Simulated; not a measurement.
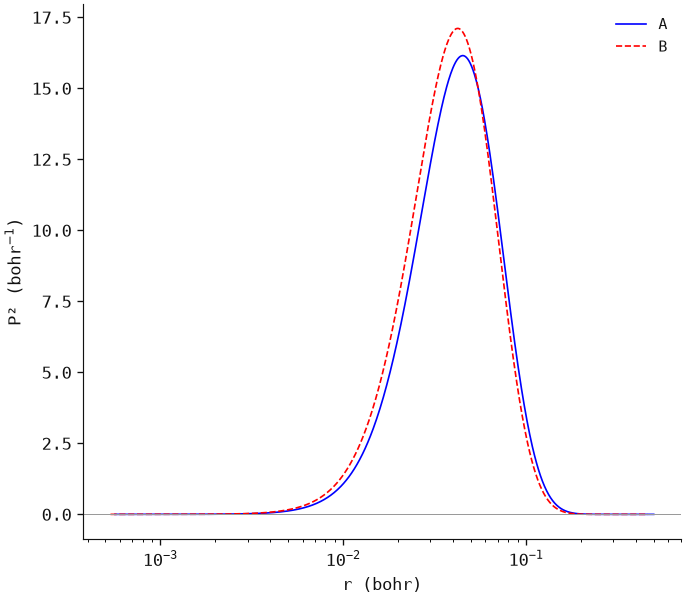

Two nuclei with the same 19 electrons, [Ar] 3d1 (open shells shared over both j by 2j + 1), were computed: Ac⁷⁰⁺; Pu⁷⁵⁺. The calculation used the in-house radial solver at this level: Dirac Kohn-Sham, PBE, spin-unpolarised, spherical densities, point nucleus.

The plot shows P² of the 2p3/2 orbital in both runs (large components where relativistic).

Q: Which curve belongs to which run?

Answer: A is Ac⁷⁰⁺ (⟨r⟩ = 0.0575 bohr, eigenvalue −21.37 keV); B is Pu⁷⁵⁺ (⟨r⟩ = 0.0541 bohr, eigenvalue −24.22 keV). The larger nuclear charge pulls the orbital in.

Timing: two timed runs behind this took 0.06 s of wall time each, on one thread (processor not recorded).
